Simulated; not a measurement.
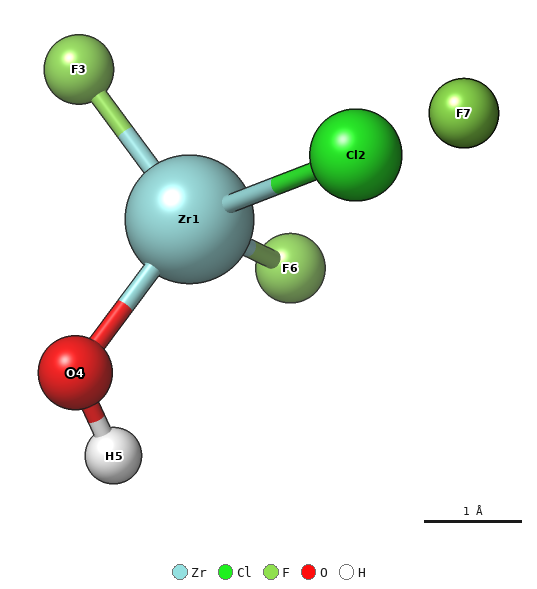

*The structure as given in the input (ball-and-stick view, seen at a tilt; atoms are numbered from 1 in the order of the input). Sticks mark near contacts.*

Bond lengths as drawn: Cl–Zr 2.77 Å, F–Zr 1.98 Å, H–O 1.01 Å and O–Zr 2.07 Å.

## Geometry relaxation of ZrHClOF3

The run: geometry relaxation of ZrHClOF3, multiplicity 2. Method and program: UKS PBE/def2-SVP.

The input holds or restrains some coordinates. It belongs to a series of runs on one base structure; here: pulled along the bonds that form and break, towards end B. Figures and captions count atoms from 1; the log counts them from 0 in places.

Output
```
The last accepted step is kept in [file] (removed where the run ends without a failure and the disk answers)
Engine: dft, x86_64-unknown-linux-gnu
Functional definition: PBE
  parameter kappa = 0.804
  parameter beta = 0.06672455060314922
  exchange = pbe_x(kappa = kappa, mu = beta*pi^2/3)
  correlation = pbe_c(beta = beta)
1118 factors; their error is unknown
mean field evaluation 1: about -23981.9966 eV, gradient 5.9e1 eV
mean field evaluation 2: about -23430.8143 eV, gradient 2.7e2 eV
mean field evaluation 4: about -23981.7810 eV, gradient 5.4e1 eV
mean field evaluation 8: about -23994.7420 eV, gradient 1.9e-3 eV
mean field evaluation 16: about -23994.6101 eV, gradient 4.9e0 eV
mean field -23994.74197517 eV, -881.7905033673 hartree, gradient 2.2e-5 eV, S^2 0.752854; 2 other end points of the search recorded, 0 dependent functions left out
the calculation of the forces begins
reference -23994.74205457 eV, -881.7905062852 hartree; 33, 32 occupied and 77, 78 virtual orbitals, 1118 factors
relax step   1: F+E_penalty+E_count = -23994.74197517 eV  Δ(F+E_penalty+E_count) = +0.000e0 eV  max|allowed force component| = 4.030e0 eV/Å  E_restraint = 14.88750000 eV  max|allowed force component, restraints' pulls added| = 3.347e1 eV/Å  Δτ_max = 0.0000 Å  (84 SCF iters, accepted)
  distance Cl 1 - F 6 = 1.8000 Å
  distance Zr 0 - Cl 1 = 2.7700 Å
these checks for a lower state are left out or cut short: starts, cluster_reference, orbital_swaps, neighbouring_geometries, increment
1118 factors; their error is unknown
mean field -23994.21826847 eV, -881.7712575010 hartree, gradient 1.9e-5 eV, S^2 0.752319; 0 other end points of the search recorded, 0 dependent functions left out
[... from here on the field's lines of each further geometry are left out, up to the last ...]
relax step   2: F+E_penalty+E_count = -23994.21826847 eV  Δ(F+E_penalty+E_count) = +5.237e-1 eV  max|allowed force component| = 4.186e0 eV/Å  E_restraint = 5.76886676 eV  max|allowed force component, restraints' pulls added| = 1.887e1 eV/Å  Δτ_max = 0.1948 Å  (40 SCF iters, accepted)
relax step   3: F+E_penalty+E_count = -23993.57816904 eV  Δ(F+E_penalty+E_count) = +6.401e-1 eV  max|allowed force component| = 5.576e0 eV/Å  E_restraint = 0.91580728 eV  max|allowed force component, restraints' pulls added| = 6.403e0 eV/Å  Δτ_max = 0.1957 Å  (41 SCF iters, accepted)
relax step   4: F+E_penalty+E_count = -23993.71184730 eV  Δ(F+E_penalty+E_count) = -1.337e-1 eV  max|allowed force component| = 3.204e0 eV/Å  E_restraint = 0.24167178 eV  max|allowed force component, restraints' pulls added| = 1.376e0 eV/Å  Δτ_max = 0.1911 Å  (41 SCF iters, accepted)
relax step   5: F+E_penalty+E_count = -23993.77640900 eV  Δ(F+E_penalty+E_count) = -6.456e-2 eV  max|allowed force component| = 2.968e0 eV/Å  E_restraint = 0.29962925 eV  max|allowed force component, restraints' pulls added| = 1.885e0 eV/Å  Δτ_max = 0.1950 Å  (41 SCF iters, accepted)
relax step   6: F+E_penalty+E_count = -23993.76973783 eV  Δ(F+E_penalty+E_count) = +6.671e-3 eV  max|allowed force component| = 3.580e0 eV/Å  E_restraint = 0.21146387 eV  max|allowed force component, restraints' pulls added| = 6.491e-1 eV/Å  Δτ_max = 0.1192 Å  (42 SCF iters, accepted)
relax step   7: F+E_penalty+E_count = -23993.77549673 eV  Δ(F+E_penalty+E_count) = -5.759e-3 eV  max|allowed force component| = 3.731e0 eV/Å  E_restraint = 0.19264589 eV  max|allowed force component, restraints' pulls added| = 6.262e-1 eV/Å  Δτ_max = 0.0590 Å  (35 SCF iters, accepted)
relax step   8: F+E_penalty+E_count = -23993.79749893 eV  Δ(F+E_penalty+E_count) = -2.200e-2 eV  max|allowed force component| = 3.788e0 eV/Å  E_restraint = 0.18285815 eV  max|allowed force component, restraints' pulls added| = 1.315e-1 eV/Å  Δτ_max = 0.1598 Å  (42 SCF iters, accepted)
relax step   9: F+E_penalty+E_count = -23993.77229463 eV  Δ(F+E_penalty+E_count) = +2.520e-2 eV  max|allowed force component| = 3.356e0 eV/Å  E_restraint = 0.23529804 eV  max|allowed force component, restraints' pulls added| = 1.908e0 eV/Å  Δτ_max = 0.1680 Å  (42 SCF iters, rejected (line search))
relax step  10: F+E_penalty+E_count = -23993.82097463 eV  Δ(F+E_penalty+E_count) = -2.348e-2 eV  max|allowed force component| = 3.634e0 eV/Å  E_restraint = 0.20280372 eV  max|allowed force component, restraints' pulls added| = 3.809e-1 eV/Å  Δτ_max = 0.0551 Å  (36 SCF iters, accepted)
relax step  11: F+E_penalty+E_count = -23993.81555147 eV  Δ(F+E_penalty+E_count) = +5.423e-3 eV  max|allowed force component| = 3.817e0 eV/Å  E_restraint = 0.18489252 eV  max|allowed force component, restraints' pulls added| = 2.049e-1 eV/Å  Δτ_max = 0.1000 Å  (36 SCF iters, accepted)
the calculation of the forces begins
reference -23993.82423289 eV, -881.7567769606 hartree; 33, 32 occupied and 77, 78 virtual orbitals, 1118 factors
relax step  12: F+E_penalty+E_count = -23993.82415697 eV  Δ(F+E_penalty+E_count) = -8.606e-3 eV  max|allowed force component| = 3.787e0 eV/Å  E_restraint = 0.18861997 eV  max|allowed force component, restraints' pulls added| = 1.495e-1 eV/Å  Δτ_max = 0.0832 Å  (35 SCF iters, accepted)
  distance Cl 1 - F 6 = 1.6110 Å
  distance Zr 0 - Cl 1 = 3.7043 Å
```

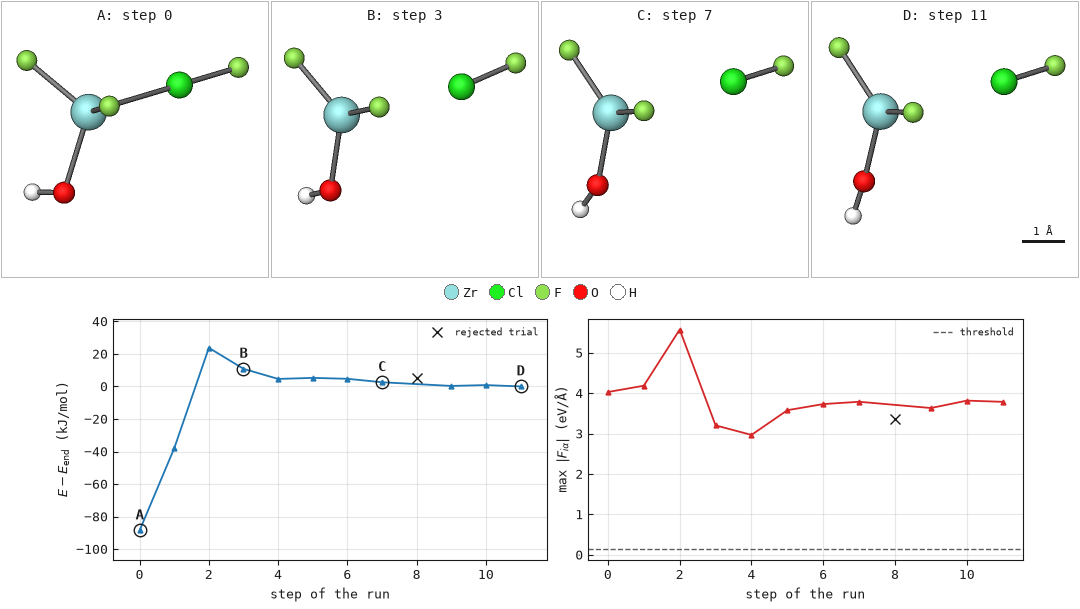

*Frames of the restrained relaxation (ball-and-stick view, seen at a tilt) above the curves, on which the letters mark them (the first geometry is step 0 here and step 1 in the log).*

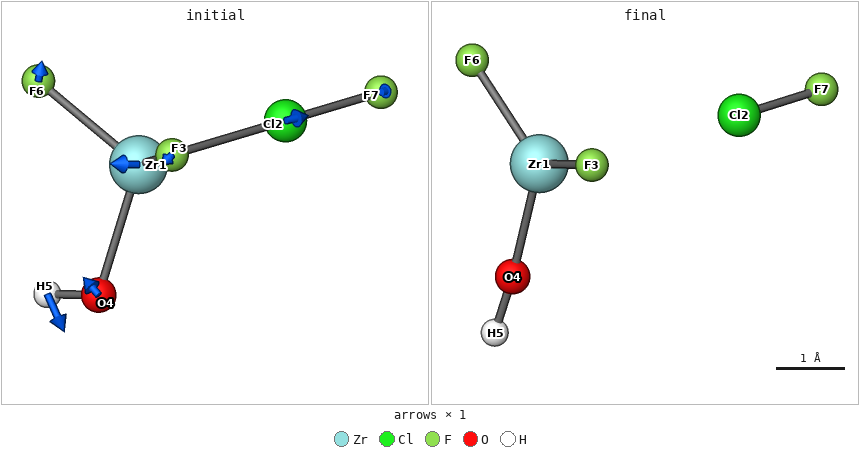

*Before (left) and after (right) the restrained relaxation, at one scale (ball-and-stick view, seen at a tilt). The blue arrows give the displacements, at true length.*

Over 11 geometry steps the energy rises by 88.6 kJ/mol. The largest force component goes from 4 to 3.8 eV/Å. The line search rejected the trial step at point 8 (counted from 0) and went back. The largest move after the best rigid fit is that of H5, 0.64 Å. Largest moves by element: H 0.64 Å, Zr 0.51 Å, Cl 0.44 Å, O 0.39 Å, F 0.34 Å. Among the contacts that change: Zr1–Cl2 2.770 → 3.704 Å, Cl2–F7 1.800 → 1.611 Å, Zr1–O4 2.069 → 1.912 Å, Zr1–F3 1.980 → 1.913 Å. Bonds break: Zr1–Cl2 (2.77 → 3.70 Å). Among the angles that change: Zr1–O4–H5 109.5° → 176.0°, F3–Zr1–F6 109.5° → 118.8°, F3–Zr1–O4 109.5° → 118.0°. (Atoms are counted from 1 in the order of the input.)

```
1118 factors; their error is unknown
mean field -23993.82415697 eV, -881.7567741707 hartree, gradient 2.4e-5 eV, S^2 0.751522; 1 other end points of the search recorded, 0 dependent functions left out
the calculation of the forces begins
reference -23993.82423289 eV, -881.7567769606 hartree; 33, 32 occupied and 77, 78 virtual orbitals, 1118 factors
Total energy: -23993.82423289 eV, -881.7567769606 hartree
Atom 0 at    -0.011069    -0.132384    -0.493540 Å, force    -0.096822     0.161220     0.431229 eV/Å
Atom 1 at    -0.003870     0.011014     3.207972 Å, force     0.146231     0.039280    -3.786653 eV/Å
Atom 2 at     1.848412     0.115309    -0.869582 Å, force    -0.005541    -0.002483     0.007154 eV/Å
Atom 3 at    -1.180872     1.362109    -0.726296 Å, force     0.115996    -0.149530     0.046305 eV/Å
Atom 4 at    -1.801535     2.084472    -0.896026 Å, force    -0.013794     0.021892    -0.016401 eV/Å
Atom 5 at    -0.748463    -1.891976    -0.619281 Å, force    -0.000238    -0.014835    -0.002057 eV/Å
Atom 6 at    -0.075904    -0.016744     4.817153 Å, force    -0.145832    -0.055544     3.320423 eV/Å
Dipole moment:    -0.337151     0.408599    -0.666565 e Å
```

Trajectory as extended XYZ (Å, eV, eV/Å), 12 frames, from step=1 to step=12
```
7
Properties=species:S:1:pos:R:3:forces:R:3 step=1 energy=-23994.74198
Zr    0.0000    0.0000    0.0000    0.0742   0.3974  -0.5646
Cl    0.0000    0.0000    2.7700   -0.0145   0.0018  -4.0297
F     1.8671    0.0000   -0.6593   -1.8803   0.0541   0.7249
O    -0.9750    1.6891   -0.6893   -0.1238  -2.6526   0.6478
H    -1.9328    1.4584   -0.9117    1.1149   0.5632   0.1799
F    -0.9326   -1.6157   -0.6593    0.8336   1.6392   0.7224
F     0.0000    0.0000    4.5700   -0.0040  -0.0031   2.3193
7
Properties=species:S:1:pos:R:3:forces:R:3 step=2 energy=-23994.21827
Zr   -0.0011    0.0063   -0.1947    0.0045   0.3379   0.6069
Cl   -0.0002    0.0000    2.9297   -0.0206   0.0259  -4.1857
F     1.8608    0.0006   -0.6595   -0.4518   0.0887   0.1190
O    -0.9757    1.6713   -0.6875   -0.3980  -1.4821   0.0833
H    -1.9268    1.4631   -0.9112    0.6971   0.5561   0.1185
F    -0.9303   -1.6095   -0.6593    0.1664   0.4867   0.1452
F    -0.0001    0.0000    4.6028    0.0025  -0.0131   3.1129
7
Properties=species:S:1:pos:R:3:forces:R:3 step=3 energy=-23993.57817
Zr    0.0010    0.0097   -0.3904    0.0946  -0.0590   0.7049
Cl   -0.0007   -0.0006    3.0926   -0.0179   0.0236  -5.5758
F     1.8757    0.0043   -0.6687    0.4340   0.1211  -0.0623
O    -0.9843    1.6583   -0.6975   -0.3689  -0.3459  -0.1227
H    -1.9272    1.4783   -0.9116    0.0702   0.4697   0.0299
F    -0.9381   -1.6176   -0.6669   -0.2180  -0.1975  -0.0348
F     0.0002   -0.0006    4.6628    0.0061  -0.0121   5.0609
7
Properties=species:S:1:pos:R:3:forces:R:3 step=4 energy=-23993.71185
Zr    0.0400   -0.0503   -0.5319   -0.0614   0.2439   0.3920
Cl   -0.1208    0.1207    3.1787   -0.2088   0.2409  -3.2040
F     1.9454    0.0210   -0.7300   -0.1518   0.0348   0.0119
O    -0.9655    1.6131   -0.7768   -1.2679  -0.6544   0.0556
H    -1.9744    1.5721   -0.7951    1.3764   0.3020  -0.0216
F    -0.9376   -1.6867   -0.7122    0.0681   0.1157   0.0287
F     0.0396   -0.0580    4.7878    0.2454  -0.2828   2.7374
7
Properties=species:S:1:pos:R:3:forces:R:3 step=5 energy=-23993.77641
Zr    0.0194   -0.0441   -0.5265    0.0632   0.0785   0.5059
Cl    0.0147   -0.0195    3.1710    0.0707  -0.0549  -2.9676
F     1.9183    0.0496   -0.7311   -0.0287   0.0311  -0.0327
O    -0.9967    1.5944   -0.7795    1.6946  -0.4343   0.1459
H    -1.9406    1.6055   -0.8170   -1.7314   0.3115  -0.1201
F    -0.9400   -1.6857   -0.7050    0.0189   0.0041   0.0004
F    -0.0483    0.0315    4.8086   -0.0874   0.0640   2.4682
7
Properties=species:S:1:pos:R:3:forces:R:3 step=6 energy=-23993.76974
Zr    0.0027   -0.0955   -0.5133    0.2623   0.0410   0.4999
Cl   -0.0279    0.0361    3.1862    0.0723   0.0058  -3.5798
F     1.8788    0.0786   -0.8218    0.0195  -0.0259   0.0016
O    -0.9756    1.5548   -0.7101    0.4210  -0.3162   0.0504
H    -1.9162    1.7221   -0.8133   -0.6491   0.3466  -0.0782
F    -0.8735   -1.7822   -0.7105   -0.0565  -0.0203  -0.0020
F    -0.0617    0.0181    4.8031   -0.0695  -0.0310   3.1081
7
Properties=species:S:1:pos:R:3:forces:R:3 step=7 energy=-23993.77550
Zr    0.0378   -0.0895   -0.5163   -0.0893  -0.0489   0.5096
Cl   -0.0282    0.0573    3.1830    0.1451   0.0751  -3.7311
F     1.9093    0.0506   -0.8638    0.1165   0.0406  -0.0264
O    -1.0105    1.5132   -0.6988    0.5638  -0.2856   0.0427
H    -1.9308    1.7661   -0.7950   -0.6262   0.3379  -0.0714
F    -0.8613   -1.7678   -0.6815    0.0212  -0.0147   0.0081
F    -0.0896    0.0018    4.7929   -0.1310  -0.1045   3.2686
7
Properties=species:S:1:pos:R:3:forces:R:3 step=8 energy=-23993.79750
Zr    0.0122   -0.1023   -0.5157    0.0335   0.0166   0.4298
Cl    0.0010    0.0095    3.1884    0.2055   0.0417  -3.7883
F     1.8869    0.0732   -0.8652   -0.0701   0.0118   0.0079
O    -1.0558    1.4769   -0.7426   -0.0700  -0.1315   0.0358
H    -1.9152    1.9193   -0.8376    0.0853   0.0535  -0.0174
F    -0.8036   -1.8320   -0.6015    0.0211   0.0574   0.0013
F    -0.0987   -0.0128    4.7947   -0.2053  -0.0495   3.3310
7
Properties=species:S:1:pos:R:3:forces:R:3 step=9 energy=-23993.77229 accepted=F
Zr    0.0008   -0.1362   -0.5130    0.0825   0.0161   0.4132
Cl   -0.0351    0.0860    3.1918    0.1025   0.2632  -3.3561
F     1.8661    0.0988   -0.8981   -0.1727  -0.0341   0.0433
O    -1.1047    1.4020   -0.7565   -1.8805   1.5662  -0.2164
H    -1.8722    2.0793   -0.8651    1.9082  -1.6715   0.2380
F    -0.7483   -1.9041   -0.5447    0.0478   0.1622  -0.0018
F    -0.0800   -0.0941    4.8061   -0.0879  -0.3021   2.8797
7
Properties=species:S:1:pos:R:3:forces:R:3 step=10 energy=-23993.82097
Zr    0.0138   -0.1140   -0.5105   -0.0003   0.0593   0.4611
Cl   -0.0184    0.0610    3.1904    0.1463   0.1847  -3.6335
F     1.8823    0.0824   -0.8766   -0.0322  -0.0037   0.0041
O    -1.0660    1.4513   -0.7366   -0.3796   0.1018  -0.0325
H    -1.8999    1.9488   -0.8513    0.3809  -0.1471   0.0332
F    -0.7992   -1.8442   -0.5952    0.0220   0.0193   0.0010
F    -0.0860   -0.0536    4.8002   -0.1371  -0.2143   3.1666
7
Properties=species:S:1:pos:R:3:forces:R:3 step=11 energy=-23993.81555
Zr   -0.0031   -0.1106   -0.4938    0.0243  -0.0458   0.5010
Cl    0.0002    0.0130    3.2093    0.1799   0.0783  -3.8167
F     1.8567    0.0843   -0.8833    0.0735   0.0438  -0.0154
O    -1.1256    1.4136   -0.7254   -0.2049   0.1287  -0.0462
H    -1.8597    2.0252   -0.9018    0.1493  -0.0674   0.0300
F    -0.7559   -1.8629   -0.6010   -0.0436  -0.0470  -0.0048
F    -0.0859   -0.0309    4.8164   -0.1785  -0.0906   3.3521
7
Properties=species:S:1:pos:R:3:forces:R:3 step=12 energy=-23993.82416
Zr   -0.0111   -0.1324   -0.4935   -0.0968   0.1612   0.4312
Cl   -0.0039    0.0110    3.2080    0.1462   0.0393  -3.7867
F     1.8484    0.1153   -0.8696   -0.0055  -0.0025   0.0072
O    -1.1809    1.3621   -0.7263    0.1160  -0.1495   0.0463
H    -1.8015    2.0845   -0.8960   -0.0138   0.0219  -0.0164
F    -0.7485   -1.8920   -0.6193   -0.0002  -0.0148  -0.0021
F    -0.0759   -0.0167    4.8172   -0.1458  -0.0555   3.3204
```

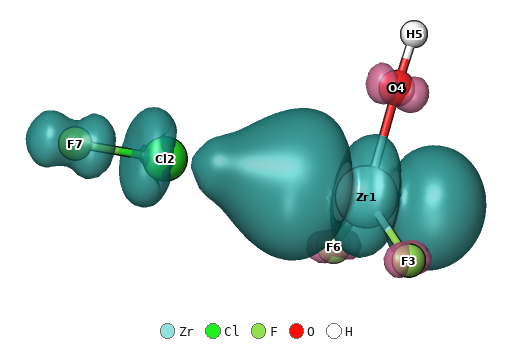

*Isosurfaces of the spin density at +0.015 (teal) and −0.015 e/Å³ (pink), seen at a tilt.*

The unpaired spin (1 electron) lies mostly on Zr1 (about 0.8), Cl2 (about 0.1) and F7 (about 0.1), in electrons by Hirshfeld's partition.

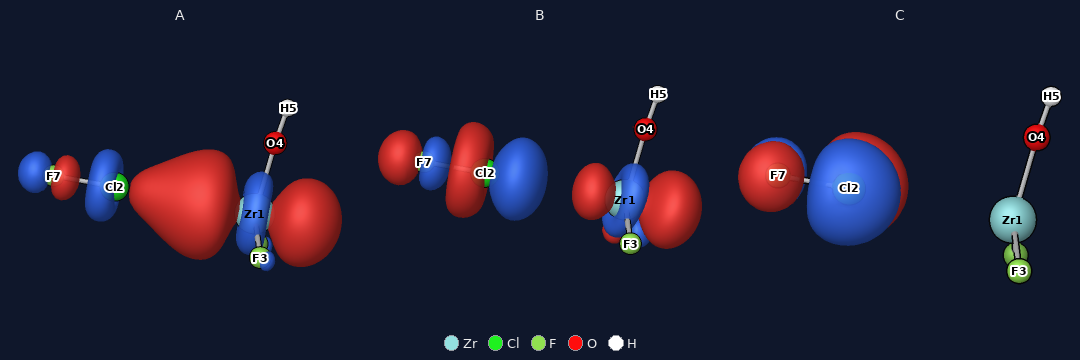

*Three frontier orbitals at ±0.1 Å⁻³ᐟ² (blue and red are the two phases).*

C is the HOMO−1 (α) (−6.72 eV). Its weight (Hirshfeld) is mainly on Cl2 (70 %) and F7 (30 %); π-antibonding (π*) across Cl2–F7. A is the HOMO (α) (−4.91 eV). By Hirshfeld shares it lies mainly on Zr1 (75 %) and Cl2 (15 %). B is the LUMO (α) (−2.89 eV). Its weight (Hirshfeld) is mainly on Cl2 (45 %), Zr1 (25 %) and F7 (25 %). The HOMO–LUMO gap is 2.02 eV between the orbital energies.

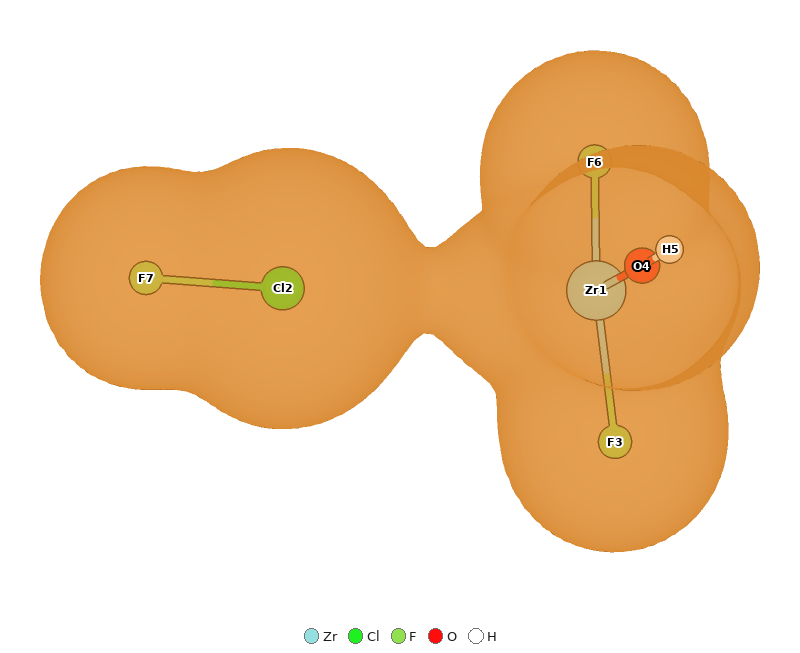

*Isosurface of the total electron density at 0.05 e/Å³ (orange), seen from the side.*

At this value the surface is in one piece. On the grid the lowest density along these lines, outside the cores, is 0.06 e/Å³ (Zr···Cl, 3.70 Å), 1.4 e/Å³ (Cl–F, 1.61 Å), 0.87 e/Å³ (Zr–F, 1.91 Å) and 0.88 e/Å³ (Zr–O, 1.91 Å).

This output came from the following input.

Input file
```yaml
crystal:
  periodic: [false, false, false]
  atoms:
    - { symbol: Zr, position_ang: [0.0, 0.0, 0.0] }
    - { symbol: Cl, position_ang: [0.0, 0.0, 2.77] }
    - { symbol: F, position_ang: [1.8671, 0.0, -0.6593] }
    - { symbol: O, position_ang: [-0.975, 1.6891, -0.6893] }
    - { symbol: H, position_ang: [-1.9328, 1.4584, -0.9117] }
    - { symbol: F, position_ang: [-0.9326, -1.6157, -0.6593] }
    - { symbol: F, position_ang: [0.0, 0.0, 4.57] }
magnetization:
  spin_polarized: true
  initial_magnetization: 1
basis:
  gaussian: { orbitals: def2-SVP }
hamiltonian:
  xc: pbe
relax:
  f_tol: 0.15
  max_steps: 25
  restrain:
    - { distance: [1, 6], at: 1.5, k: 30.0 }
    - { distance: [0, 1], at: 3.72, k: 30.0 }
output:
  orbitals: {}
```

Launched with:
```bash
dft run input.yaml --threads 4 --pin off --max-ram 5120MiB --backend cpu --events-out ev --progress --plain --runs-dir out
```

Results in brief

```csv
quantity,value
outcome,converged under the restraints of the input
total energy,−23993.8242 eV
mean-field energy,−23993.8242 eV
⟨S²⟩,0.752
"largest force (length of the vector) at the end, held atoms and coordinates included",3.790 eV/Å
hardware,"4 threads of AMD EPYC (Zen 5), 32 GiB of memory available, shared host"
wall time,12 s (CPU time 44 s)
peak memory,0.22 GiB
```
